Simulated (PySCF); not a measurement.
**C5H12P2Si: density, localisation and related maps**

```xyz
20

Si    3.8878    0.5312   -0.2061
C     2.9629   -1.0868   -0.6252
P     1.4114   -1.2604    0.3700
P     0.0803   -0.3208   -0.8430
C    -1.4251   -0.4428    0.2538
C    -1.9341    0.9371    0.7188
C    -3.0912    0.8330   -0.2828
C    -2.7376   -0.6396   -0.5282
H     3.0502    1.6597   -0.6156
H     4.1381    0.5827    1.2351
H     5.1518    0.5273   -0.9454
H     3.5978   -1.9427   -0.3907
H     2.7327   -1.1206   -1.6894
H    -1.2485   -1.1628    1.0565
H    -1.2499    1.7725    0.5690
H    -2.2597    0.9341    1.7576
H    -2.9402    1.4526   -1.1642
H    -4.0843    1.0224    0.1192
H    -2.6290   -0.9312   -1.5725
H    -3.4185   -1.3344   -0.0394
```

Geometry: GFN2-xTB.

Theory: PBE0/pcSseg-1, SCF density, gas phase, non-relativistic in PySCF 2.14.0.

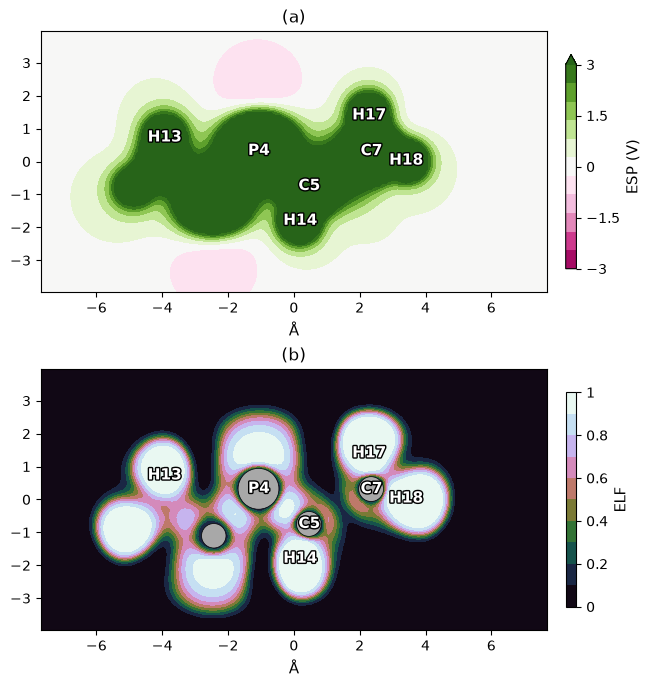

Figure 1. (a) electrostatic potential; (b) ELF on the plane of atoms P4, C5 and H14. Grey discs cover the atomic cores in the ELF map.

Q: Interpret the plot.

A: Atoms in the plane: P, C and H. C–P (1.87 Å): the ELF peaks at about 0.95 between the atoms (a shared electron pair). C–H (1.09 Å): the ELF climbs to about 1 towards the hydrogen, as it does in any bond to H: an ordinary covalent bond to hydrogen. The ELF also peaks beside P3 and P4, away from the bonds: lone-pair regions. In this plane, outside the dense part of the molecule, the potential is most negative (−0.8 V) near P4.

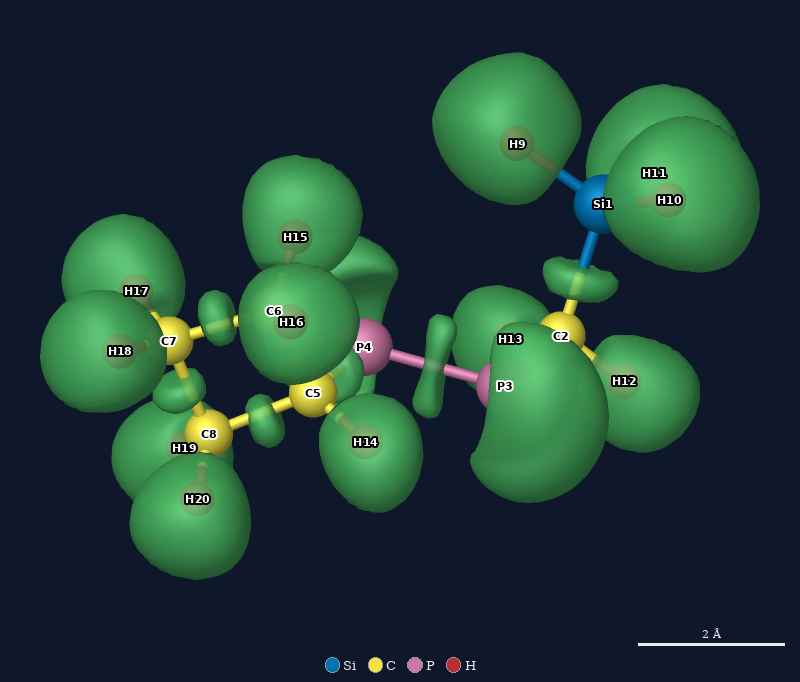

Figure 2. Isosurface of the electron localisation function at 0.85 (green), seen at a tilt. Only the valence region is drawn (cores and ρ < 0.01 e/Å³ removed).

Q: Identify the bonds, lone pairs and shells in this picture.

A: At this value the surface marks out four regions between bonded C–C atoms (shared pairs), two regions between bonded C–P atoms (shared pairs), one region between bonded C–Si atoms (shared pairs), one region between bonded P–P atoms (shared pairs), twelve regions around hydrogen nuclei and two lobes on P, pointing away from the bonds (lone pairs). Along the contacts the grid gives the following. C–C (1.53 Å): the ELF peaks at about 0.95 between the atoms: a covalent bond. C–P (1.85 Å): the ELF peaks at about 0.95 between the atoms (a covalent bond).

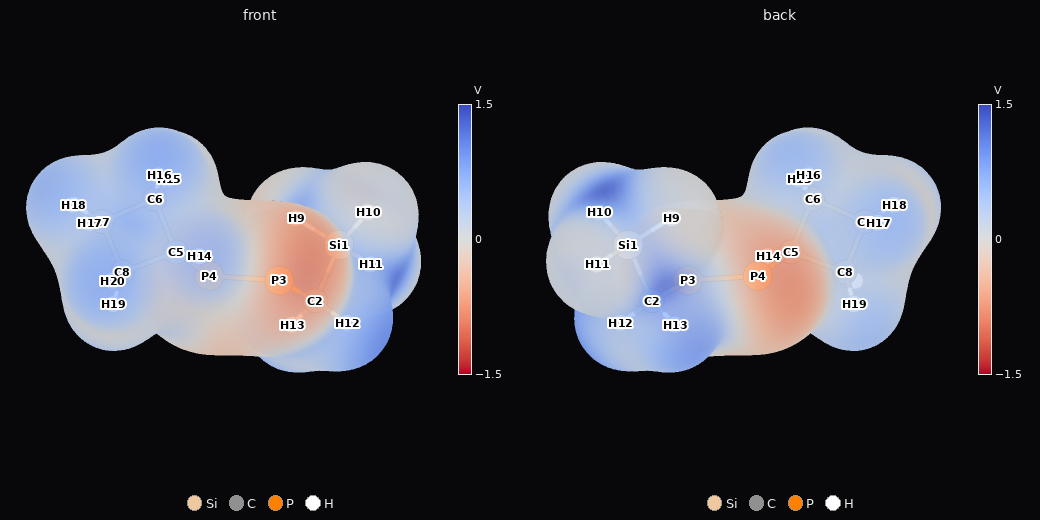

Figure 3. The electrostatic potential painted on the density surface at 0.002 e/bohr³, seen from the front and from behind; the colour scale runs from red (negative) to blue (positive).

Q: Which sites attract a positive test charge, and which a negative one?

A: A positive charge is drawn to the negative regions and a negative charge to the positive ones. The most negative region (about −0.8 V) lies over P3 and P4, the most positive (about +1.1 V) over Si1.

Q: What dipole moment does the calculation give?

A: Its dipole moment is 0.30 D.

Cost: the PBE0/pcSseg-1 NMR shielding run behind this (20 atoms in its input) took 56 s of wall time on one thread of Arm Neoverse V1, with a peak memory of 0.97 GiB. The host was shared with other jobs, which can slow a run.
